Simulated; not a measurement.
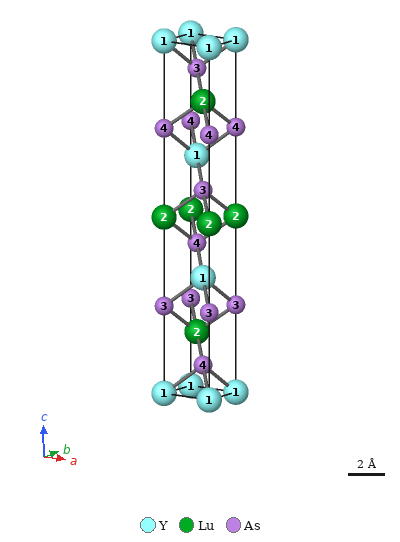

The starting structure (ball-and-stick view of the cell 3 times as large as that of the calculation, set on its symmetry axes, seen slightly off an axis; atoms are numbered from 1 in the order of the input). An atom can appear more than once, as a periodic image. Near neighbours in the periodic cell (some may lie outside the picture): Y has 6 As at 2.90 Å; Lu has 6 As at 2.85 Å; As has 3 Lu at 2.85 Å and 3 Y at 2.90 Å.

## Molecular dynamics, with input and output: YLuAs$_{2}$ (part 1 of 2)

- system: YLuAs$_{2}$ (4 atoms in the cell)
- method: DFT, r2SCAN, plane waves, PAW, no spin polarisation

The structure was built on a prototype by a generator; it need not be a known phase. The geometry comes from this level: r2SCAN. It belongs to a series of runs on one base structure; here: npt_langevin at 1000 K. Figures and captions count atoms from 1; the log counts them from 0 in places.

## Input
```yaml
crystal:
  lattice:
    - [2.0351943481, 1.1750200047, 6.632643202]
    - [-2.0351943481, 1.1750200047, 6.632643202]
    - [0.0, -2.3500400095, 6.632643202]
  atoms:
    - { symbol: "Y", position: [1.0, 0.0, 0.0] }
    - { symbol: Lu, position: [0.5, 0.5, 0.5] }
    - { symbol: As, position: [0.2478776929, 0.2478776929, 0.2478776929] }
    - { symbol: As, position: [0.7521223071, 0.7521223071, 0.7521223071] }
kpoints:
  mp_grid: { grid: [4, 4, 4] }
hamiltonian:
  xc: r2scan
scf:
  occupations: { method: fermi_dirac, width: 0.086 }
md:
  ensemble: npt_langevin
  temperature: 1000
  timestep: 3.0
  n_steps: 40
  initial_velocities: maxwell_boltzmann
  seed: 5480
```

Run on 4 threads of Arm Neoverse V2, 112 GiB of memory available, shared host.

Launch command:
```bash
dft run input.yaml --threads 4 --pin off --max-ram 3686MiB --backend cpu --events-out ev --progress --plain --runs-dir out
```

## Log
```
Warning: md: disabling space-group detection — thermal motion breaks the input geometry's symmetry, so no spatial operation reduces the k-mesh or symmetrises the density; time reversal is kept, so that k and −k are solved as one point where they differ and the mesh holds both, and exact exchange and, on two spinor components, a DFT+U term hold to it where the run has them: on two components no moment then forms, and a state that bears one, which a typed moment (crystal.atoms[].spin; refused beside efield: under a hybrid functional) reaches, can lie lower, under hf by electronvolts; crystal.symmetry.detect: false (a key that needs symmetry detection or time reversal refuses this as the deck is read) with time_reversal: false beside it drops time reversal too
basis.fft_grid_basis auto: the FFT boxes are laid along the combinations [[1, 0, -1], [0, 1, -1], [0, 0, 1]] of the cell's own vectors, 4.070, 4.070 and 7.037 Å long. The dense box has 32×32×54 points. Along the cell's own vectors, as sized, it would have 54×54×54, 2.85 times as many. basis.fft_grid_basis: typed keeps the cell's own vectors: state it where this run's energies or levels are differenced outside the engine with another run's, or held beside a run that keeps those vectors.
Engine: dft, aarch64-unknown-linux-gnu
Pseudopotentials: kind: paw
Pseudopotential: Y, paw, valence charge 11, recommended cutoff 500 eV (meta_gga), Y.paw
Pseudopotential: Lu, paw, valence charge 25, recommended cutoff 500 eV (meta_gga), Lu.paw
Pseudopotential: As, paw, valence charge 15, recommended cutoff 500 eV (meta_gga), As.paw
Functional definition: r2SCAN
  parameter k0 = 0.174
  parameter k1 = 0.065
  parameter a1 = 4.9479
  exchange = r2scan_x(k0 = k0, k1 = k1, a1 = a1)
  correlation = r2scan_c
Crystal: 4 atoms, lattice volume = 95.168 Å³
Basis set: ecut = 500 eV (smoothed over ±3.0 %; plane waves to 520.2 eV, density to 2080.8 eV), 2503 PW (Γ), FFT grids on a1−a3, a2−a3, a3, exchange–correlation on 128×128×216 points (64 copies of the dense FFT grid, shifted against one another)
Bands: 40, of which v1, the nominal top of the filled ones, is band 33 counted from 1 (32 counted from 0)
Symmetry: 1 space group operations
k-points: 36 of 64 (time reversal used)
Non-local potential: Y, projectors of the file, l = 0: 3, l = 1: 2, l = 2: 2, l = 3: 1
Non-local potential: Lu, projectors of the file, l = 0: 3, l = 1: 2, l = 2: 2, l = 3: 3
Non-local potential: As, projectors of the file, l = 0: 2, l = 1: 2, l = 2: 3, l = 3: 1
PAW form: soft (Blöchl's): semilocal exchange-correlation on the pseudo side does not see the compensation charge
PAW frozen core: Y, regenerated for the run's functional (the file was generated under x = pbe(κ = 0.804, μ = 0.2195149727645171), c = pbe(β = 0.06672455060314922))
PAW frozen core: Lu, regenerated for the run's functional (the file was generated under x = pbe(κ = 0.804, μ = 0.2195149727645171), c = pbe(β = 0.06672455060314922))
PAW frozen core: As, regenerated for the run's functional (the file was generated under x = pbe(κ = 0.804, μ = 0.2195149727645171), c = pbe(β = 0.06672455060314922))
PAW one-centre angular grid: Y, 590 points (default); XC on 160 Gauss nodes
PAW one-centre angular grid: Lu, 974 points (default); XC on 160 Gauss nodes
PAW one-centre angular grid: As, 590 points (default); XC on 160 Gauss nodes
Initial density: superposition of atomic densities (neutral atoms: chi_scale 0, normalization atom), corrected by the library's trained network
Initial wavefunctions: pseudopotential atomic-orbital guess
Functional: x = r2scan, c = r2scan; τ floored in thin density (d = 2e-4 eV/Å³)
SCF iter   1: F=—  HF=-28339.576089 eV  |F-HF|=—  |Δ(HF+E_count)|=         —  Δρ=8.35e-3  dr2=1.11e-1  dr2_τ=2.70e-2  ethr=1.77e-3  ⟨swp⟩=5.7  Hψ=5862  notcnv=0
preconditioner: auto → Resta (q_TF=auto, 2.567 Å⁻¹)  ε∞=7.0  [insulator: Δε(μ)=0.596 eV  Ē_g=8.489 eV  σ=0.086 eV  W_gap=0.94  n_scr=28 (ndim 8)  ℏωp=20.8 eV  f_vac=0.000  D(μ)=0.08/eV (n_scr^D=0)  ε∞_Penn≈7.0]
SCF iter   2: F=—  HF=-28339.609860 eV  |F-HF|=—  |Δ(HF+E_count)|=   3.38e-2  Δρ=5.57e-3  dr2=3.77e-2  dr2_τ=3.54e-3  ethr=1.69e-4  ⟨swp⟩=3.3  Hψ=3801  notcnv=0  defer=52
SCF iter   3: F=—  HF=-28339.597326 eV  |F-HF|=—  |Δ(HF+E_count)|=   1.25e-2  Δρ=3.23e-3  dr2=1.54e-2  dr2_τ=4.24e-4  ethr=5.72e-5  ⟨swp⟩=2.4  Hψ=2721  notcnv=0  defer=52
SCF iter   4: F=—  HF=-28339.594937 eV  |F-HF|=—  |Δ(HF+E_count)|=   2.39e-3  Δρ=1.23e-3  dr2=2.25e-3  dr2_τ=5.79e-5  ethr=2.33e-5  ⟨swp⟩=2.1  Hψ=2265  notcnv=0  defer=52
SCF iter   5: F=—  HF=-28339.594786 eV  |F-HF|=—  |Δ(HF+E_count)|=   1.51e-4  Δρ=4.13e-4  dr2=1.05e-4  dr2_τ=8.80e-6  ethr=3.41e-6  ⟨swp⟩=2.0  Hψ=2102  notcnv=0  defer=52
SCF iter   6: F=—  HF=-28339.594864 eV  |F-HF|=—  |Δ(HF+E_count)|=   7.83e-5  Δρ=1.43e-4  dr2=2.58e-5  dr2_τ=2.65e-6  ethr=1.58e-7  ⟨swp⟩=2.0  Hψ=2578  notcnv=0  defer=52
SCF iter   7: F=—  HF=-28339.594866 eV  |F-HF|=—  |Δ(HF+E_count)|=   1.65e-6  Δρ=3.48e-5  dr2=1.45e-6  dr2_τ=2.23e-8  ethr=3.90e-8  ⟨swp⟩=2.5  Hψ=2559  notcnv=0  defer=52
SCF iter   8: F=—  HF=-28339.594870 eV  |F-HF|=—  |Δ(HF+E_count)|=   4.11e-6  Δρ=7.52e-6  dr2=7.02e-8  dr2_τ=4.87e-9  ethr=2.20e-9  ⟨swp⟩=2.2  Hψ=2511  notcnv=0  defer=52
SCF iter   9: F=—  HF=-28339.594870 eV  |F-HF|=—  |Δ(HF+E_count)|=   4.09e-8  Δρ=2.88e-6  dr2=7.47e-9  dr2_τ=6.35e-10  ethr=1.06e-10  ⟨swp⟩=2.2  Hψ=2635  notcnv=0  defer=52
SCF iter  10: F=-28339.594870 eV  HF=-28339.594870 eV  |F-HF|=6.48e-10  |Δ(HF+E_count)|=   2.33e-9  Δρ=4.83e-7  dr2=1.97e-10  dr2_τ=2.37e-11  ethr=6.06e-12  ⟨swp⟩=5.1  Hψ=6311  notcnv=0
SCF 1 converged in 10 iterations: F = -28339.594870 eV  dr2 = 1.97e-10
  greatest PAW one-centre occupation: 0.999 electrons in one spin orbital (limit 2), on the As atom at site 3 (counted from 0), in its partial waves of l = 2
md step     0: t =     0.00 fs  T =   750.0 K  F+E_penalty+E_count = -28339.59487008 eV  E_kin = 0.387780 eV  conserved = -28339.59966471 eV  P_inst = 0.3659 GPa  V = 95.1676 Å³  selection 1  (10 SCF iters)
Crystal: 4 atoms, lattice volume = 95.183 Å³
Initial density: handed on by an earlier stage of this run
Initial wavefunctions: those handed on with the density
iter 1 solved again at ethr=2.09e-6 eV; its pass at ethr=3.10e-3 eV (dr2=1.38e-3 eV) is discarded
SCF iter   1: F=—  HF=-28339.582070 eV  |F-HF|=—  |Δ(HF+E_count)|=         —  Δρ=1.36e-3  dr2=1.59e-3  dr2_τ=2.34e-2  ethr=2.09e-6  ⟨swp⟩=2.4  Hψ=8679  notcnv=0
automatic band count: iteration 1 solves 38 bands in place of 40: the levels show a gap, and the empty bands left out lie too high to hold charge; the band table lists the bands solved (type scf.n_extra_bands for more)
preconditioner: auto → Resta (q_TF=auto, 2.567 Å⁻¹)  ε∞=8.2  [insulator: Δε(μ)=0.670 eV  Ē_g=7.759 eV  σ=0.086 eV  W_gap=0.96  n_scr=28 (ndim 8)  ℏωp=20.8 eV  f_vac=0.000  D(μ)=0.07/eV (n_scr^D=0)  ε∞_Penn≈8.2]
SCF iter   2: F=—  HF=-28339.593234 eV  |F-HF|=—  |Δ(HF+E_count)|=   1.12e-2  Δρ=7.08e-4  dr2=3.80e-4  dr2_τ=1.32e-5  ethr=2.09e-6  ⟨swp⟩=2.0  Hψ=2566  notcnv=0
SCF iter   3: F=—  HF=-28339.593168 eV  |F-HF|=—  |Δ(HF+E_count)|=   6.57e-5  Δρ=2.56e-4  dr2=3.29e-5  dr2_τ=2.40e-6  ethr=5.76e-7  ⟨swp⟩=2.0  Hψ=2230  notcnv=0
SCF iter   4: F=—  HF=-28339.593180 eV  |F-HF|=—  |Δ(HF+E_count)|=   1.20e-5  Δρ=6.58e-5  dr2=3.41e-6  dr2_τ=8.13e-7  ethr=4.99e-8  ⟨swp⟩=2.9  Hψ=2490  notcnv=0
SCF iter   5: F=—  HF=-28339.593183 eV  |F-HF|=—  |Δ(HF+E_count)|=   2.70e-6  Δρ=3.78e-5  dr2=7.58e-7  dr2_τ=8.35e-8  ethr=5.16e-9  ⟨swp⟩=2.0  Hψ=2556  notcnv=0
SCF iter   6: F=—  HF=-28339.593183 eV  |F-HF|=—  |Δ(HF+E_count)|=   1.58e-8  Δρ=2.18e-5  dr2=2.96e-7  dr2_τ=2.98e-8  ethr=1.15e-9  ⟨swp⟩=3.0  Hψ=2808  notcnv=0
SCF iter   7: F=—  HF=-28339.593183 eV  |F-HF|=—  |Δ(HF+E_count)|=   5.56e-8  Δρ=6.06e-6  dr2=2.98e-8  dr2_τ=3.61e-9  ethr=4.49e-10  ⟨swp⟩=2.0  Hψ=2556  notcnv=0
SCF iter   8: F=—  HF=-28339.593183 eV  |F-HF|=—  |Δ(HF+E_count)|=   2.01e-8  Δρ=3.36e-6  dr2=5.84e-9  dr2_τ=7.82e-10  ethr=4.51e-11  ⟨swp⟩=2.0  Hψ=2553  notcnv=0
SCF iter   9: F=-28339.593183 eV  HF=-28339.593183 eV  |F-HF|=5.09e-10  |Δ(HF+E_count)|=   3.61e-9  Δρ=1.01e-6  dr2=6.88e-10  dr2_τ=6.00e-11  ethr=6.06e-12  ⟨swp⟩=5.0  Hψ=6224  notcnv=0
SCF 2 converged in 9 iterations: F = -28339.593183 eV  dr2 = 6.88e-10
md step     1: t =     3.00 fs  T =   572.9 K  F+E_penalty+E_count = -28339.59318285 eV  E_kin = 0.296207 eV  conserved = -28339.59950694 eV  P_inst = 0.2592 GPa  V = 95.1833 Å³  selection 1  (9 SCF iters)
[... from here on the SCF iterations and repeated set-up lines of each step are left out, up to the last step ...]
SCF 3 converged in 9 iterations: F = -28339.589259 eV  dr2 = 8.03e-10
md step     2: t =     6.00 fs  T =   460.7 K  F+E_penalty+E_count = -28339.58925909 eV  E_kin = 0.238176 eV  conserved = -28339.59943637 eV  P_inst = 0.1755 GPa  V = 95.2284 Å³  selection 1  (9 SCF iters)
SCF 4 converged in 9 iterations: F = -28339.583633 eV  dr2 = 1.17e-9
md step     3: t =     9.00 fs  T =   505.0 K  F+E_penalty+E_count = -28339.58363282 eV  E_kin = 0.261082 eV  conserved = -28339.59944503 eV  P_inst = 0.1960 GPa  V = 95.2684 Å³  selection 1  (9 SCF iters)
SCF 5 converged in 9 iterations: F = -28339.574417 eV  dr2 = 5.40e-10
md step     4: t =    12.00 fs  T =   729.0 K  F+E_penalty+E_count = -28339.57441673 eV  E_kin = 0.376947 eV  conserved = -28339.59966808 eV  P_inst = 0.2961 GPa  V = 95.3566 Å³  selection 1  (9 SCF iters)
SCF 6 converged in 7 iterations: F = -28339.560793 eV  dr2 = 1.06e-9
md step     5: t =    15.00 fs  T =   670.7 K  F+E_penalty+E_count = -28339.56079262 eV  E_kin = 0.346792 eV  conserved = -28339.59963366 eV  P_inst = 0.1977 GPa  V = 95.5075 Å³  selection 1  (7 SCF iters)
SCF 7 converged in 7 iterations: F = -28339.545435 eV  dr2 = 1.45e-9
md step     6: t =    18.00 fs  T =   540.6 K  F+E_penalty+E_count = -28339.54543465 eV  E_kin = 0.279486 eV  conserved = -28339.59957323 eV  P_inst = 0.0671 GPa  V = 95.6553 Å³  selection 1  (7 SCF iters)
SCF 8 converged in 7 iterations: F = -28339.528778 eV  dr2 = 1.28e-9
md step     7: t =    21.00 fs  T =   527.1 K  F+E_penalty+E_count = -28339.52877820 eV  E_kin = 0.272533 eV  conserved = -28339.59955325 eV  P_inst = -0.0127 GPa  V = 95.8273 Å³  selection 1  (7 SCF iters)
SCF 9 converged in 7 iterations: F = -28339.509181 eV  dr2 = 5.07e-10
md step     8: t =    24.00 fs  T =   642.4 K  F+E_penalty+E_count = -28339.50918110 eV  E_kin = 0.332136 eV  conserved = -28339.59962095 eV  P_inst = -0.0442 GPa  V = 96.0431 Å³  selection 1  (7 SCF iters)
SCF 10 converged in 7 iterations: F = -28339.485260 eV  dr2 = 1.06e-9
md step     9: t =    27.00 fs  T =   618.6 K  F+E_penalty+E_count = -28339.48525956 eV  E_kin = 0.319850 eV  conserved = -28339.59966268 eV  P_inst = -0.1220 GPa  V = 96.2432 Å³  selection 1  (7 SCF iters)
SCF 11 converged in 9 iterations: F = -28339.460617 eV  dr2 = 4.75e-10
md step    10: t =    30.00 fs  T =   515.8 K  F+E_penalty+E_count = -28339.46061713 eV  E_kin = 0.266699 eV  conserved = -28339.59953671 eV  P_inst = -0.2027 GPa  V = 96.3990 Å³  selection 1  (9 SCF iters)
SCF 12 converged in 7 iterations: F = -28339.439106 eV  dr2 = 1.82e-9
md step    11: t =    33.00 fs  T =   420.9 K  F+E_penalty+E_count = -28339.43910561 eV  E_kin = 0.217619 eV  conserved = -28339.59947479 eV  P_inst = -0.2137 GPa  V = 96.4641 Å³  selection 1  (7 SCF iters)
SCF 13 converged in 7 iterations: F = -28339.420084 eV  dr2 = 9.69e-10
md step    12: t =    36.00 fs  T =   365.6 K  F+E_penalty+E_count = -28339.42008442 eV  E_kin = 0.189026 eV  conserved = -28339.59950247 eV  P_inst = -0.1064 GPa  V = 96.4071 Å³  selection 1  (7 SCF iters)
SCF 14 converged in 7 iterations: F = -28339.401155 eV  dr2 = 3.27e-10
md step    13: t =    39.00 fs  T =   366.9 K  F+E_penalty+E_count = -28339.40115549 eV  E_kin = 0.189693 eV  conserved = -28339.59946359 eV  P_inst = 0.0663 GPa  V = 96.3106 Å³  selection 1  (7 SCF iters)
SCF 15 converged in 7 iterations: F = -28339.381167 eV  dr2 = 8.37e-10
md step    14: t =    42.00 fs  T =   376.7 K  F+E_penalty+E_count = -28339.38116683 eV  E_kin = 0.194759 eV  conserved = -28339.59944329 eV  P_inst = 0.2762 GPa  V = 96.1837 Å³  selection 1  (7 SCF iters)
SCF 16 converged in 7 iterations: F = -28339.362145 eV  dr2 = 1.62e-9
md step    15: t =    45.00 fs  T =   264.4 K  F+E_penalty+E_count = -28339.36214493 eV  E_kin = 0.136699 eV  conserved = -28339.59940312 eV  P_inst = 0.4760 GPa  V = 95.9879 Å³  selection 1  (7 SCF iters)
SCF 17 converged in 7 iterations: F = -28339.347126 eV  dr2 = 8.43e-10
md step    16: t =    48.00 fs  T =   160.3 K  F+E_penalty+E_count = -28339.34712586 eV  E_kin = 0.082859 eV  conserved = -28339.59940762 eV  P_inst = 0.7256 GPa  V = 95.7198 Å³  selection 1  (7 SCF iters)
SCF 18 converged in 7 iterations: F = -28339.333002 eV  dr2 = 1.05e-9
md step    17: t =    51.00 fs  T =   206.6 K  F+E_penalty+E_count = -28339.33300152 eV  E_kin = 0.106800 eV  conserved = -28339.59947558 eV  P_inst = 1.0723 GPa  V = 95.4308 Å³  selection 1  (7 SCF iters)
SCF 19 converged in 7 iterations: F = -28339.320446 eV  dr2 = 9.34e-10
md step    18: t =    54.00 fs  T =   131.7 K  F+E_penalty+E_count = -28339.32044562 eV  E_kin = 0.068077 eV  conserved = -28339.59931177 eV  P_inst = 1.3053 GPa  V = 95.1843 Å³  selection 1  (7 SCF iters)
SCF 20 converged in 7 iterations: F = -28339.313365 eV  dr2 = 2.19e-9
md step    19: t =    57.00 fs  T =   153.8 K  F+E_penalty+E_count = -28339.31336498 eV  E_kin = 0.079544 eV  conserved = -28339.59930704 eV  P_inst = 1.5621 GPa  V = 94.9610 Å³  selection 1  (7 SCF iters)
SCF 21 converged in 8 iterations: F = -28339.310279 eV  dr2 = 2.95e-9
md step    20: t =    60.00 fs  T =   243.1 K  F+E_penalty+E_count = -28339.31027890 eV  E_kin = 0.125715 eV  conserved = -28339.59938105 eV  P_inst = 1.8360 GPa  V = 94.7580 Å³  selection 1  (8 SCF iters)
SCF 22 converged in 7 iterations: F = -28339.308629 eV  dr2 = 7.56e-10
md step    21: t =    63.00 fs  T =   269.9 K  F+E_penalty+E_count = -28339.30862898 eV  E_kin = 0.139572 eV  conserved = -28339.59939005 eV  P_inst = 2.0496 GPa  V = 94.5800 Å³  selection 1  (7 SCF iters)
SCF 23 converged in 7 iterations: F = -28339.307060 eV  dr2 = 7.59e-10
md step    22: t =    66.00 fs  T =   332.5 K  F+E_penalty+E_count = -28339.30706010 eV  E_kin = 0.171932 eV  conserved = -28339.59950423 eV  P_inst = 2.3239 GPa  V = 94.3620 Å³  selection 1  (7 SCF iters)
SCF 24 converged in 7 iterations: F = -28339.308942 eV  dr2 = 1.43e-9
md step    23: t =    69.00 fs  T =   483.7 K  F+E_penalty+E_count = -28339.30894179 eV  E_kin = 0.250072 eV  conserved = -28339.59958645 eV  P_inst = 2.6477 GPa  V = 94.1296 Å³  selection 1  (7 SCF iters)
SCF 25 converged in 7 iterations: F = -28339.315177 eV  dr2 = 1.79e-9
md step    24: t =    72.00 fs  T =   374.1 K  F+E_penalty+E_count = -28339.31517736 eV  E_kin = 0.193448 eV  conserved = -28339.59945518 eV  P_inst = 2.7313 GPa  V = 93.9605 Å³  selection 1  (7 SCF iters)
SCF 26 converged in 7 iterations: F = -28339.325542 eV  dr2 = 1.60e-9
md step    25: t =    75.00 fs  T =   305.5 K  F+E_penalty+E_count = -28339.32554182 eV  E_kin = 0.157931 eV  conserved = -28339.59943392 eV  P_inst = 2.7765 GPa  V = 93.8300 Å³  selection 1  (7 SCF iters)
SCF 27 converged in 7 iterations: F = -28339.338083 eV  dr2 = 9.15e-10
md step    26: t =    78.00 fs  T =   382.3 K  F+E_penalty+E_count = -28339.33808251 eV  E_kin = 0.197640 eV  conserved = -28339.59956193 eV  P_inst = 2.8843 GPa  V = 93.7131 Å³  selection 1  (7 SCF iters)
SCF 28 converged in 7 iterations: F = -28339.350159 eV  dr2 = 5.09e-10
md step    27: t =    81.00 fs  T =   680.1 K  F+E_penalty+E_count = -28339.35015903 eV  E_kin = 0.351634 eV  conserved = -28339.59971368 eV  P_inst = 3.1071 GPa  V = 93.6194 Å³  selection 1  (7 SCF iters)
SCF 29 converged in 6 iterations: F = -28339.355903 eV  dr2 = 3.11e-9
md step    28: t =    84.00 fs  T =   738.2 K  F+E_penalty+E_count = -28339.35590280 eV  E_kin = 0.381680 eV  conserved = -28339.59978388 eV  P_inst = 3.1792 GPa  V = 93.5740 Å³  selection 1  (6 SCF iters)
SCF 30 converged in 7 iterations: F = -28339.354305 eV  dr2 = 1.62e-9
md step    29: t =    87.00 fs  T =   591.2 K  F+E_penalty+E_count = -28339.35430454 eV  E_kin = 0.305654 eV  conserved = -28339.59978899 eV  P_inst = 3.1268 GPa  V = 93.5729 Å³  selection 1  (7 SCF iters)
SCF 31 converged in 9 iterations: F = -28339.350653 eV  dr2 = 6.71e-10
md step    30: t =    90.00 fs  T =   524.0 K  F+E_penalty+E_count = -28339.35065269 eV  E_kin = 0.270934 eV  conserved = -28339.59969833 eV  P_inst = 3.1240 GPa  V = 93.5737 Å³  selection 1  (9 SCF iters)
SCF 32 converged in 7 iterations: F = -28339.343975 eV  dr2 = 4.66e-10
md step    31: t =    93.00 fs  T =   372.6 K  F+E_penalty+E_count = -28339.34397500 eV  E_kin = 0.192629 eV  conserved = -28339.59952661 eV  P_inst = 3.0944 GPa  V = 93.5586 Å³  selection 1  (7 SCF iters)
SCF 33 converged in 7 iterations: F = -28339.336688 eV  dr2 = 2.45e-9
md step    32: t =    96.00 fs  T =   292.9 K  F+E_penalty+E_count = -28339.33668808 eV  E_kin = 0.151464 eV  conserved = -28339.59950672 eV  P_inst = 3.0656 GPa  V = 93.5898 Å³  selection 1  (7 SCF iters)
SCF 34 converged in 7 iterations: F = -28339.329033 eV  dr2 = 1.02e-9
md step    33: t =    99.00 fs  T =   354.2 K  F+E_penalty+E_count = -28339.32903298 eV  E_kin = 0.183152 eV  conserved = -28339.59950871 eV  P_inst = 3.0644 GPa  V = 93.6837 Å³  selection 1  (7 SCF iters)
SCF 35 converged in 7 iterations: F = -28339.322554 eV  dr2 = 2.09e-9
md step    34: t =   102.00 fs  T =   376.7 K  F+E_penalty+E_count = -28339.32255402 eV  E_kin = 0.194784 eV  conserved = -28339.59946788 eV  P_inst = 3.0049 GPa  V = 93.8098 Å³  selection 1  (7 SCF iters)
SCF 36 converged in 7 iterations: F = -28339.320807 eV  dr2 = 1.62e-9
```

Timing: the r2SCAN dynamics run behind this (4 atoms in its input) took 6.1 min of wall time on 4 threads of Arm Neoverse V2. The machine was shared, and the program was a development build.
